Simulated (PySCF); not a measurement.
**C₂H₆O₂Se: a tour of settings**

Aim: see how C₂H₆O₂Se (`C[Se](C)(=O)=O`) answers to the choice of functional, basis, grid and SCF options.

Programs: PySCF 2.14.0, with density-fitted response routines of our own. Each step states its level of theory. These are calculated values for one molecule, in the gas phase or a continuum, unless marked as measured. Atoms are numbered from 0 throughout.

### Step 1. The molecule as given

11 atoms, charge 0, multiplicity 1; geometry from: GFN2-xTB.

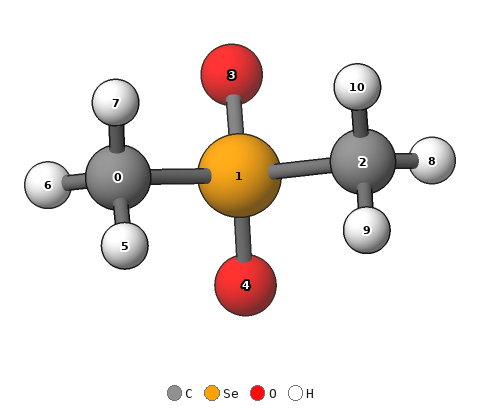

The starting geometry (carbon grey, selenium orange, oxygen red, hydrogen white), atoms numbered; sticks join atoms by distance.

### Step 2. Excited states and response: PBE0/6-31G

The job: settings as JSON, then the geometry in Å.

```
{"job": {"kind": "uv", "xc": "PBE0", "basis": "6-31G", "nstates": 12, "ntriplets": 2, "tda": false, "scf": {"guess": "sap"}}, "charge": 0, "multiplicity": 1}
C      1.458274     0.604183    -0.089092
Se     0.058476    -0.699937    -0.396546
C     -1.512363     0.051067     0.453124
O      0.441776    -2.055025     0.311010
O     -0.198300    -0.837593    -1.945336
H      1.181007     1.543148    -0.556931
H      2.349624     0.192321    -0.562568
H      1.613646     0.714090     0.979169
H     -2.309562    -0.673542     0.287802
H     -1.756211     0.995879    -0.021232
H     -1.320944     0.168079     1.514636
```

Level: TDDFT PBE0/6-31G, vertical, gas phase, core orbitals frozen in the response.

The run is started by

```bash
> OMP_NUM_THREADS=1 python probes_run.py task.json out
```

One launch serves the whole session: the jobs run in the order shown.

The log of the run:

```text
final grid: 90144 points
cycle   1  E = -2628.0286757230  dE =  8.137e-01  |g| = 2.841e+00  |ddm| = 5.333e+00
cycle   2  E = -2612.0317361112  dE =  1.600e+01  |g| = 6.410e+00  |ddm| = 1.202e+01
cycle   3  E = -2630.2652350701  dE = -1.823e+01  |g| = 1.346e+00  |ddm| = 1.167e+01
cycle   4  E = -2630.5743413276  dE = -3.091e-01  |g| = 6.422e-01  |ddm| = 2.115e+00
cycle   5  E = -2630.6521596420  dE = -7.782e-02  |g| = 9.034e-02  |ddm| = 6.543e-01
cycle   6  E = -2630.6546679671  dE = -2.508e-03  |g| = 2.815e-02  |ddm| = 1.752e-01
cycle   7  E = -2630.6547924429  dE = -1.245e-04  |g| = 1.290e-02  |ddm| = 3.115e-02
cycle   8  E = -2630.6548262625  dE = -3.382e-05  |g| = 3.160e-03  |ddm| = 1.623e-02
cycle   9  E = -2630.6548270413  dE = -7.788e-07  |g| = 3.055e-03  |ddm| = 6.188e-03
cycle  10  E = -2630.6548289519  dE = -1.911e-06  |g| = 3.361e-04  |ddm| = 3.433e-03
cycle  11  E = -2630.6548289804  dE = -2.848e-08  |g| = 3.934e-05  |ddm| = 4.220e-04
cycle  12  E = -2630.6548289807  dE = -2.783e-10  |g| = 2.957e-05  |ddm| = 7.983e-05
converged SCF energy = -2630.6548289807

Static polarisability (au): isotropic 49.049, principal 45.930 49.383 51.832

Singlet excitations
state   eV       nm        f      main configurations
  1   6.3974    193.8   0.00359   H->L 0.97
  2   6.6786    185.6   0.00000   H-2->L 0.94
  3   7.1183    174.2   0.21023   H-1->L 0.88
  4   7.2516    171.0   0.06510   H-3->L 0.81, H-1->L+3 0.09
  5   7.9474    156.0   0.00082   H->L+1 0.90
  6   7.9748    155.5   0.00001   H->L+3 0.93
  7   8.1125    152.8   0.00518   H->L+2 0.64, H-3->L+1 0.13, H->L+4 0.11
  8   8.1707    151.7   0.00000   H-1->L+1 0.76, H-2->L+2 0.14
  9   8.2167    150.9   0.00155   H-2->L+1 0.50, H-1->L+2 0.34
 10   8.2972    149.4   0.00059   H-2->L+1 0.42, H-1->L+2 0.39, H-3->L+3 0.09
 11   8.3421    148.6   0.00000   H-2->L+2 0.58, H-1->L+1 0.17, H-2->L+4 0.17
 12   8.4744    146.3   0.00035   H-2->L+3 0.55, H-3->L+1 0.41

Triplet excitations (Tamm-Dancoff, eV): 5.8252 5.8636
```

It took 10 s on 1 thread of Arm Neoverse V2, shared host.

Frontier orbitals and where they lie:

| orbital | eV | atoms |
| --- | --- | --- |
| HOMO−3 | -8.60 | O3 42 %, O4 42 %, C2 6 % |
| HOMO−2 | -8.37 | O3 49 %, O4 49 % |
| HOMO−1 | -8.21 | O4 32 %, O3 32 %, C0 16 % |
| HOMO | -8.03 | O4 48 %, O3 48 % |
| LUMO | 0.08 | Se1 29 %, C2 24 %, C0 24 % |
| LUMO+1 | 1.65 | Se1 45 %, O3 15 %, O4 15 % |
| LUMO+2 | 1.67 | Se1 32 %, C0 12 %, C2 11 % |

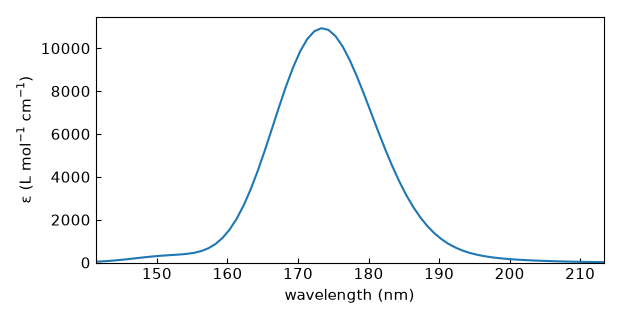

Absorption spectrum: each of the 12 states is a Gaussian band of 0.4 eV half-width at 1/e. Beyond the last state computed it falls off for lack of states.

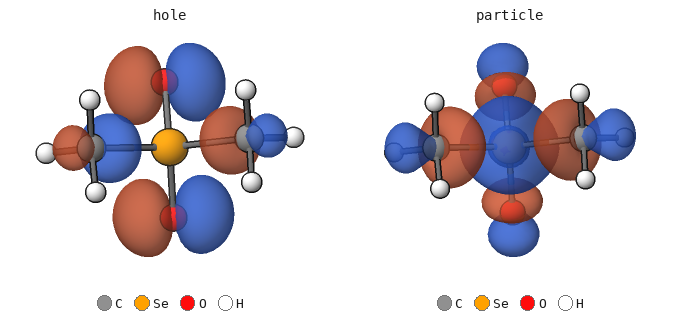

Leading natural transition orbitals of singlet state 3: the electron leaves the hole (left) for the particle orbital (right).

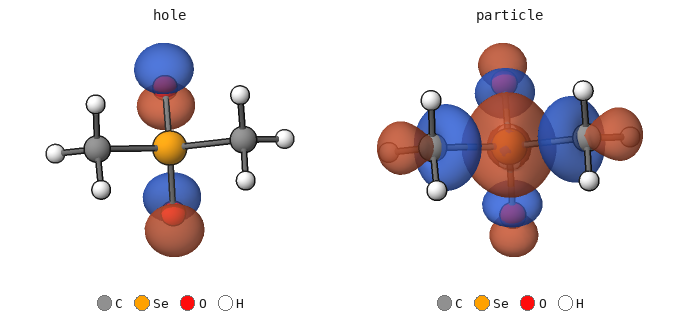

Leading natural transition orbitals of singlet state 1: the electron leaves the hole (left) for the particle orbital (right).

Further results of this job:

```csv
property,computed
dipole moment (D),6.36
polarisability (Å³),7.27
HOMO–LUMO gap (eV),8.11
−ε(HOMO) (eV),8.03
```

Orbitals, density, ELF and potential are computed afterwards from the orbital file.

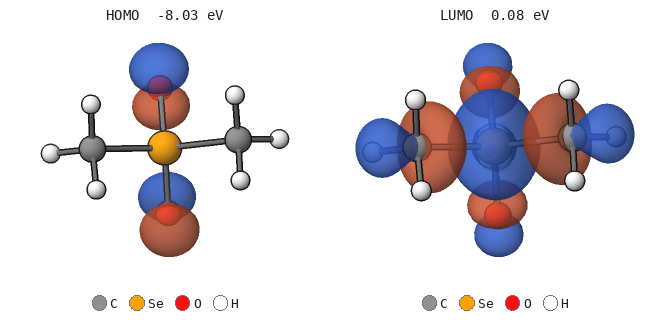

Frontier orbitals at PBE0/6-31G; each surface holds 70 % of the orbital's density, blue and red mark the sign.

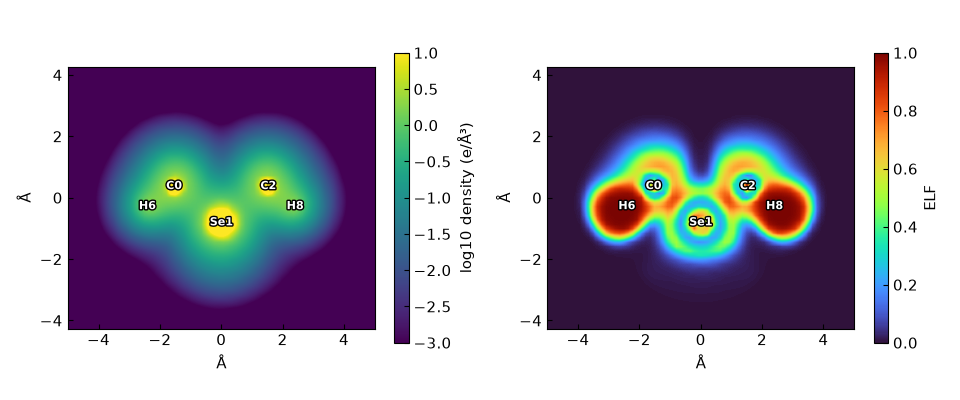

Density (left) and ELF (right) in a plane through or near 5 of the atoms.

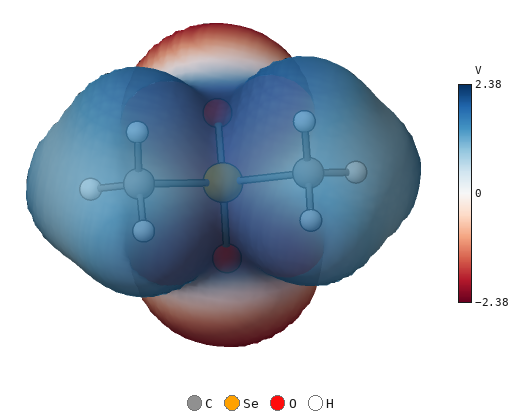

Electrostatic potential on the surface of density 0.002 e/bohr³; red is low, blue high. It runs from -2.38 V near O4 to 2.06 V near H10.

### Step 3. Indirect couplings: PBE0/aug-pcSseg-1 in dimethylsulfoxide

The job, as its differences from that of step 2:

```diff
@@ -1,2 +1,2 @@
-{"job": {"kind": "uv", "xc": "PBE0", "basis": "6-31G", "nstates": 12, "ntriplets": 2, "tda": false, "scf": {"guess": "sap"}}, "charge": 0, "multiplicity": 1}
+{"job": {"kind": "j", "xc": "PBE0", "basis": "aug-pcSseg-1", "solvent": "dimethylsulfoxide", "scf": {"aux": "def2-qzvpp-jkfit"}}, "charge": 0, "multiplicity": 1}
 C      1.458274     0.604183    -0.089092
```

Level: PBE0/aug-pcSseg-1 indirect spin-spin coupling, non-relativistic, IEF-PCM dimethylsulfoxide.

The log of the run:

```text
final grid: 90144 points
cycle   1  E = -2630.6441814662  dE =  1.563e-02  |g| = 1.469e+00  |ddm| = 4.958e+00
cycle   2  E = -2629.8098648210  dE =  8.343e-01  |g| = 2.527e+00  |ddm| = 4.227e+00
cycle   3  E = -2630.9188965550  dE = -1.109e+00  |g| = 3.140e-01  |ddm| = 3.163e+00
cycle   4  E = -2630.9370576073  dE = -1.816e-02  |g| = 1.162e-01  |ddm| = 5.596e-01
cycle   5  E = -2630.9395065980  dE = -2.449e-03  |g| = 1.102e-02  |ddm| = 1.310e-01
cycle   6  E = -2630.9395322472  dE = -2.565e-05  |g| = 3.666e-03  |ddm| = 2.172e-02
cycle   7  E = -2630.9395352433  dE = -2.996e-06  |g| = 7.512e-04  |ddm| = 5.084e-03
cycle   8  E = -2630.9395353636  dE = -1.203e-07  |g| = 3.351e-04  |ddm| = 1.189e-03
cycle   9  E = -2630.9395353782  dE = -1.463e-08  |g| = 1.822e-04  |ddm| = 4.870e-04
cycle  10  E = -2630.9395353843  dE = -6.122e-09  |g| = 1.791e-05  |ddm| = 1.892e-04
cycle  11  E = -2630.9395353844  dE = -6.276e-11  |g| = 2.696e-06  |ddm| = 3.794e-05
converged SCF energy = -2630.9395353844

Indirect spin-spin couplings (Hz)
  i      j    bonds     total        FC       PSO       DSO        SD
  0 C    2 C    2      6.837     7.190    -0.292    -0.061         -
  0 C    3 O    2     -0.274    -1.227     0.872     0.082         -
  0 C    4 O    2     -0.278    -1.229     0.869     0.082         -
  0 C    5 H    1    158.299   156.524     0.734     1.040         -
  0 C    6 H    1    155.188   153.330     0.797     1.062         -
  0 C    7 H    1    158.228   156.452     0.736     1.041         -
  0 C    8 H    3      2.648     3.050     0.303    -0.704         -
  0 C    9 H    3     -0.937    -0.881    -0.036    -0.019         -
  0 C   10 H    3     -0.935    -0.880    -0.036    -0.019         -
  2 C    3 O    2     -0.260    -1.211     0.869     0.082         -
  2 C    4 O    2     -0.267    -1.220     0.871     0.082         -
  2 C    5 H    3     -0.934    -0.879    -0.035    -0.020         -
  2 C    6 H    3      2.634     3.036     0.303    -0.704         -
  2 C    7 H    3     -0.935    -0.880    -0.036    -0.019         -
  2 C    8 H    1    155.232   153.375     0.796     1.061         -
  2 C    9 H    1    158.278   156.502     0.735     1.041         -
  2 C   10 H    1    158.270   156.494     0.735     1.041         -
  3 O    5 H    3     -0.895    -1.502     0.059     0.547         -
  3 O    6 H    3      0.299     0.146     0.051     0.101         -
  3 O    7 H    3      0.042     0.046    -0.085     0.081         -
  3 O    8 H    3      0.303     0.150     0.050     0.103         -
  3 O    9 H    3     -0.880    -1.489     0.060     0.548         -
  3 O   10 H    3      0.046     0.051    -0.086     0.082         -
  4 O    5 H    3      0.043     0.047    -0.085     0.081         -
  4 O    6 H    3      0.296     0.144     0.050     0.102         -
  4 O    7 H    3     -0.892    -1.500     0.060     0.548         -
  4 O    8 H    3      0.296     0.142     0.051     0.102         -
  4 O    9 H    3      0.040     0.045    -0.086     0.081         -
  4 O   10 H    3     -0.891    -1.499     0.060     0.548         -
  5 H    6 H    2    -13.101   -13.843     2.576    -1.834         -
  5 H    7 H    2    -11.685   -12.362     2.717    -2.040         -
  5 H    8 H    4     -0.812    -0.105     1.098    -1.805         -
  5 H    9 H    4      0.735     0.335    -0.831     1.231         -
  6 H    7 H    2    -13.105   -13.848     2.576    -1.834         -
  6 H    8 H    4      1.017     2.364     1.460    -2.807         -
  6 H    9 H    4     -0.810    -0.102     1.098    -1.806         -
  6 H   10 H    4     -0.805    -0.098     1.097    -1.805         -
  7 H    8 H    4     -0.807    -0.100     1.098    -1.804         -
  7 H   10 H    4      0.742     0.340    -0.835     1.237         -
  8 H    9 H    2    -13.118   -13.860     2.576    -1.834         -
  8 H   10 H    2    -13.100   -13.841     2.580    -1.838         -
  9 H   10 H    2    -11.683   -12.361     2.718    -2.040         -
```

It took 21 s on 1 thread of Arm Neoverse V2, shared host; peak memory 0.93 GiB.

This basis has no tight s functions, so the Fermi-contact terms are rough.

Couplings of 1 Hz or more over one to four bonds, nine at most for each number, with means over like pairs (isotopes 13C, 1H, 17O):

```csv
pair,bonds,J (Hz),Fermi contact (Hz)
C0–H5,1,157.2,155.4
H5–H6,2,-12.6,-13.4
C0–C2,2,6.8,7.2
```

The spin-dipole term was not solved, so all couplings lack that part.

The response was solved for the nuclei of C, H alone, so couplings that need other nuclei can be missing.

Quadrupole couplings from the field gradients of the same density:

```
atom  isotope  eQq/h (MHz)     η
  O3      17O       -9.957  0.02
  O4      17O       -9.955  0.02
```

(Part 1 of 2 ends here.)
